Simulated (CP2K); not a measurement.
# C2H7NSi (SMILES C=C[SiH2]N): PM3

Aim: the vertical ionisation energy of C2H7NSi at PM3, from 2 runs. 

The calculation is run with CP2K 2026.2.

5 further runs of the same task are left out: 2 that didn't finish, 3 set aside as unsound or not needed. Runs told in other sessions of the task aren't counted.

## Step 1: The molecule

C2H7NSi has 11 atoms, charge 0, and is taken as a singlet. As SMILES, `C=C[SiH2]N`. The coordinates come from a PBE0-D4/def2-TZVP relaxation. This is one conformer, not always the lowest.

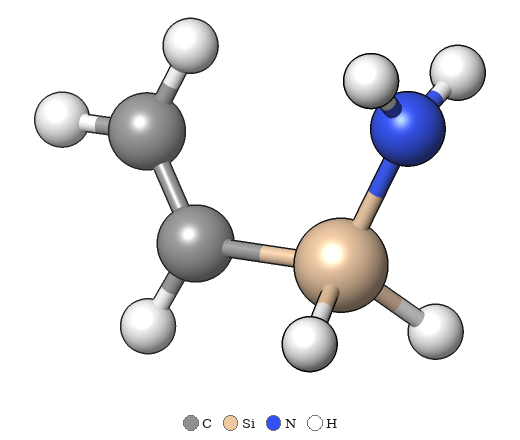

Viewed from a chosen angle; carbon grey, silicon light orange, nitrogen blue, hydrogen white.

## Step 2: A single-point energy at PM3

File molecule.pdb:

```
HETATM    1 C    MOL A   1      -0.676   1.337  -0.945  1.00  0.00           C
HETATM    2 C    MOL A   1       0.089   1.209   0.135  1.00  0.00           C
HETATM    3 Si   MOL A   1       0.596  -0.444   0.833  1.00  0.00          SI
HETATM    4 N    MOL A   1       0.003  -1.804  -0.029  1.00  0.00           N
HETATM    5 H    MOL A   1      -0.967   2.305  -1.345  1.00  0.00           H
HETATM    6 H    MOL A   1      -1.047   0.466  -1.479  1.00  0.00           H
HETATM    7 H    MOL A   1       0.433   2.117   0.632  1.00  0.00           H
HETATM    8 H    MOL A   1       0.100  -0.537   2.233  1.00  0.00           H
HETATM    9 H    MOL A   1       2.083  -0.517   0.836  1.00  0.00           H
HETATM   10 H    MOL A   1       0.405  -2.086  -0.906  1.00  0.00           H
HETATM   11 H    MOL A   1      -0.954  -2.102   0.056  1.00  0.00           H
END
```

File gas.inp:

```
&FORCE_EVAL
   METHOD QS
   &DFT
      CHARGE 0
      MULTIPLICITY 1
      &QS
         METHOD PM3
         EPS_DEFAULT 1.0E-10
         &SE
            &COULOMB
               CUTOFF [angstrom] 50
               RC_RANGE [angstrom] 0
            &END COULOMB
            &EXCHANGE
               CUTOFF [angstrom] 50
               RC_RANGE [angstrom] 0
            &END EXCHANGE
         &END SE
      &END QS
      ! no periodic images
      &POISSON
         PERIODIC NONE
         POISSON_SOLVER ANALYTIC
      &END POISSON
      ! self-consistent field
      &SCF
         SCF_GUESS ATOMIC
         EPS_SCF 1.0E-06
         MAX_SCF 50
         &OT ON
            MINIMIZER DIIS
            PRECONDITIONER FULL_ALL
         &END OT
         &OUTER_SCF
            EPS_SCF 1.0E-06
            MAX_SCF 5
         &END OUTER_SCF
      &END SCF
      &PRINT
         &MOMENTS
            PERIODIC F
            REFERENCE COM
            MAX_MOMENT 1
         &END MOMENTS
         &MO_CUBES
            NLUMO 3
            NHOMO -1
            WRITE_CUBE F
         &END MO_CUBES
         &HIRSHFELD OFF
         &END HIRSHFELD
      &END PRINT
   &END DFT
   ! structure
   &SUBSYS
      ! vacuum box
      &CELL
         ABC [angstrom] 13.1 14.4 13.7
         PERIODIC NONE
      &END CELL
      &TOPOLOGY
         COORD_FILE_NAME molecule.pdb
         COORD_FILE_FORMAT PDB
         CONN_FILE_FORMAT OFF
         &CENTER_COORDINATES
         &END CENTER_COORDINATES
      &END TOPOLOGY
   &END SUBSYS
&END FORCE_EVAL
&GLOBAL
   PROJECT gas
   RUN_TYPE ENERGY
   PRINT_LEVEL MEDIUM
&END GLOBAL
```

Command:

```
$ OMP_NUM_THREADS=1 cp2k.psmp -i gas.inp -o gas.out
```

Output:

```text
CP2K| version string:                                       CP2K version 2026.2
[...]
 GLOBAL| Method name                                                        CP2K
[...]
 GLOBAL| Run type                                                         ENERGY
[...]
                             - Atoms:                                         11
[...]
                             - Spherical basis functions:                     23
[...]
 Number of electrons:                                                         24
[...]
     1 OT DIIS     0.15E+00    0.0     0.38355610       -16.6616035785 -1.67E+01
[...]
     7 OT DIIS     0.15E+00    0.0     0.00000052       -21.2939310465 -9.36E-11
  *** SCF run converged in     7 steps ***
  Core-core repulsion energy [eV]:                           1331.24535191160226
  Core Hamiltonian energy [eV]:                              -864.45531229130324
  Two-electron integral energy [eV]:                        -2092.45474228372814
  Electronic energy [eV]:                                   -1910.68268343316754
  Total energy [eV]:                                         -579.43733152156494
  Atomic reference energy [eV]:                               579.61192581010710
  Heat of formation [kcal/mol]:                                 4.02624026109996
[...]
 SE_DIPOLE| Moment [Debye]          0.41709027       0.08219256       0.58623400
 SE_DIPOLE| Derivative [a.u.]       0.00000000       0.00000000       0.00000000
 *** WARNING in qs_scf_post_se.F:140 :: Printing of MO cube files not ***
 *** implemented for Semi-Empirical method.                           ***
 ENERGY| Total FORCE_EVAL ( QS ) energy [hartree]            -21.293931046507790
[...]
```

Wall time 0.68 s (1 thread of Arm Neoverse V1, shared host).

## Step 3: The doublet cation

molecule.pdb is that of step 2.

File mol.inp:

```
&GLOBAL
 PROJECT mol
 RUN_TYPE ENERGY
 PRINT_LEVEL MEDIUM
&END GLOBAL
&FORCE_EVAL
 METHOD QS
 &DFT
  CHARGE 1
  MULTIPLICITY 2
  SPIN_POLARIZED T
  ! Quickstep
  &QS
   METHOD PM3
   EPS_DEFAULT 1.0E-10
   &SE
    &COULOMB
     CUTOFF [angstrom] 50
     RC_RANGE [angstrom] 0
    &END COULOMB
    &EXCHANGE
     CUTOFF [angstrom] 50
     RC_RANGE [angstrom] 0
    &END EXCHANGE
   &END SE
  &END QS
  ! isolated system
  &POISSON
   PERIODIC NONE
   POISSON_SOLVER ANALYTIC
  &END POISSON
  &SCF
   SCF_GUESS ATOMIC
   EPS_SCF 1.0E-06
   MAX_SCF 50
   &OT
    MINIMIZER DIIS
    PRECONDITIONER FULL_ALL
   &END OT
   &OUTER_SCF
    EPS_SCF 1.0E-06
    MAX_SCF 5
   &END OUTER_SCF
  &END SCF
  &PRINT
   &MOMENTS
    PERIODIC F
    REFERENCE COM
    MAX_MOMENT 1
   &END MOMENTS
   &MO_CUBES
    NLUMO 3
    NHOMO -1
    WRITE_CUBE F
   &END MO_CUBES
   &HIRSHFELD OFF
   &END HIRSHFELD
  &END PRINT
 &END DFT
 &SUBSYS
  ! vacuum box
  &CELL
   ABC 13.1 14.4 13.7
   PERIODIC NONE
  &END CELL
  &TOPOLOGY
   COORD_FILE_NAME molecule.pdb
   COORD_FILE_FORMAT PDB
   CONN_FILE_FORMAT OFF
   &CENTER_COORDINATES
   &END CENTER_COORDINATES
  &END TOPOLOGY
 &END SUBSYS
&END FORCE_EVAL
```

Command:

```
$ OMP_NUM_THREADS=1 cp2k.psmp -i mol.inp -o mol.out
```

Output:

```text
CP2K| version string:                                       CP2K version 2026.2
[...]
 GLOBAL| Method name                                                        CP2K
[...]
 GLOBAL| Run type                                                         ENERGY
[...]
                             - Atoms:                                         11
[...]
                             - Spherical basis functions:                     23
[...]
 Number of electrons:                                                         12
[...]
     1 OT DIIS     0.15E+00    0.0     0.21156773       -16.2423420260 -1.62E+01
[...]
    13 OT DIIS     0.15E+00    0.0     0.00000092       -20.9936108166 -5.62E-10
  *** SCF run converged in    13 steps ***
  Core-core repulsion energy [eV]:                           1331.24535191160226
  Core Hamiltonian energy [eV]:                              -828.42860683726894
  Two-electron integral energy [eV]:                        -2148.16389507885197
  Electronic energy [eV]:                                   -1902.51055437669493
  Total energy [eV]:                                         -571.26520246509267
  Atomic reference energy [eV]:                               579.61192581010710
  Heat of formation [kcal/mol]:                               192.48002818748884
[...]
 SE_DIPOLE| Moment [Debye]          0.66779095       5.33213114       1.02411934
 SE_DIPOLE| Derivative [a.u.]       0.00000000       0.00000000       0.00000000
 *** WARNING in qs_scf_post_se.F:140 :: Printing of MO cube files not ***
 *** implemented for Semi-Empirical method.                           ***
 ENERGY| Total FORCE_EVAL ( QS ) energy [hartree]            -20.993610816579341
[...]
```

It took 1.2 s on 1 thread of Arm Neoverse V1, shared host.

## Step 4: Results

At PM3:

```
                                          quantity           value
                     singlet C2H7NSi: total energy    -21.29393 Eh
                    singlet C2H7NSi: dipole moment          0.72 D
                singlet C2H7NSi: heat of formation    4.0 kcal/mol
                      doublet cation: total energy    -20.99361 Eh
                 doublet cation: heat of formation  192.5 kcal/mol
vertical ionisation energy (to the doublet cation)        8.172 eV
```

The vertical ionisation energy comes to 8.17 eV (188 kcal/mol).
